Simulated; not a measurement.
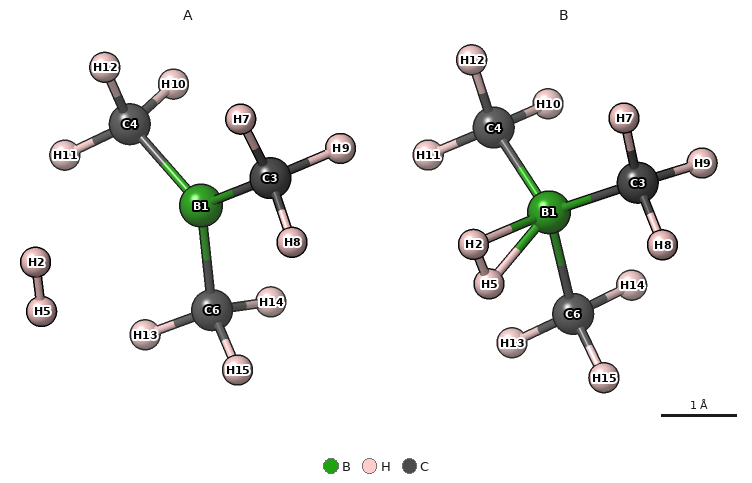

Two geometries of C₃H₁₁B (started from a transition state, displaced along its imaginary mode), drawn at one scale. One is the start of a relaxation, the other its converged end. A ball-and-stick model, seen from a free direction.

Method: RKS PBE0-D4/def2-TZVP. Set-up: force threshold 0.005 eV/Å; at most 200 steps.

Q: Which one is relaxed?

A: Structure A is the relaxed one. H5 moves most after the best rigid fit: 1.32 Å. By element the largest moves are H 1.32 Å, B 0.52 Å, C 0.28 Å. Among the contacts that change: B1–H5 1.324 → 3.030 Å, B1–H2 1.396 → 3.056 Å, B1–C6 1.641 → 1.571 Å, H2–H5 0.705 → 0.747 Å. Bonds break: B1–H2 (1.40 → 3.06 Å), B1–H5 (1.32 → 3.03 Å). Among the angles between lasting bonds that change: B1–C6–H14 99.5° → 106.7°, C3–B1–C6 112.9° → 119.8°, H13–C6–H14 108.3° → 105.9°. After 17 accepted moves (18 points after the start) the energy has fallen by 0.821 eV. Largest force component: 3.1 eV/Å at the start, 0.0046 eV/Å at the end. The line search rejected the trial step at point 3 of the run, counted from 0.

Time and hardware: the PBE0-D4/def2-TZVP run behind this (15 atoms in its input) took 77 s of wall time on 4 threads of Arm Neoverse N1. Command: `dft run in.yaml --threads 4 --pin off --events-out ev --progress --plain --max-ram 9574MiB`. The host was shared, so the time is rough. The program was a development build.
